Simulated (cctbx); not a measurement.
# Bonding in the diffraction of CdO

CdO (space group Fm3̄m, No. 225); a = 4.761 Å. Static structure factors of the conventional cell, from a density by PBE in GPAW (a 550 eV cutoff and 7 × 7 × 7 k-points), are set against those of free spherical atoms at the same places. The cell and the atoms were relaxed with PBE first.

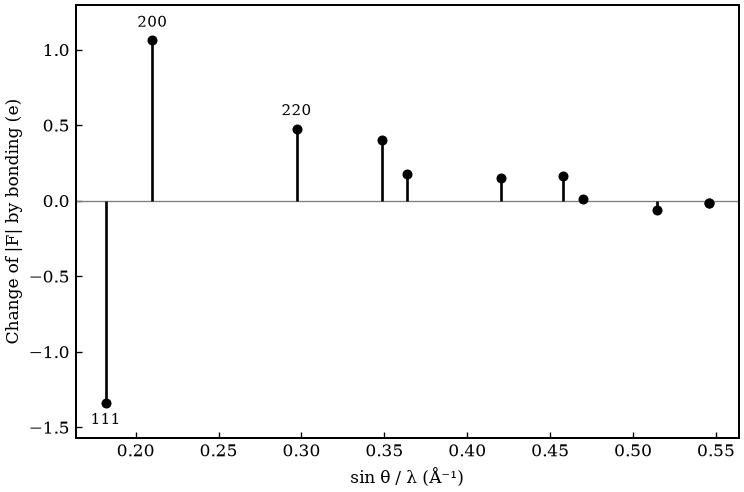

Among the reflections shown the largest change is on 111: |F| goes from 136.37 to 135.03 e, a change of −1.0 %. Past 0.35 Å⁻¹ no reflection shown changes by more than 0.41 e. Bonding rearranges the outer electrons, which are spread out and therefore scatter to small angles alone.

Unless a measurement is named, the values are calculated.

Wall times in the study that this comes from, which may hold more runs than are used here (CdO), on shared hosts:

| program | run | level | atoms | k-mesh | cutoff | hardware | wall time |
| --- | --- | --- | --- | --- | --- | --- | --- |
| GPAW | SCF and density | PBE | 2 | 7×7×7 | 550 eV | 4 MPI ranks of Intel Xeon Platinum 8375C at 2.90GHz (Ice Lake) | 5.6 s |
| cctbx | structure factors | – | – | – | – | 1 thread of Intel Xeon Platinum 8375C at 2.90GHz (Ice Lake) | 0.25 s |

Each time is that of one step. Some steps read the files of earlier runs, which need not all be listed here.
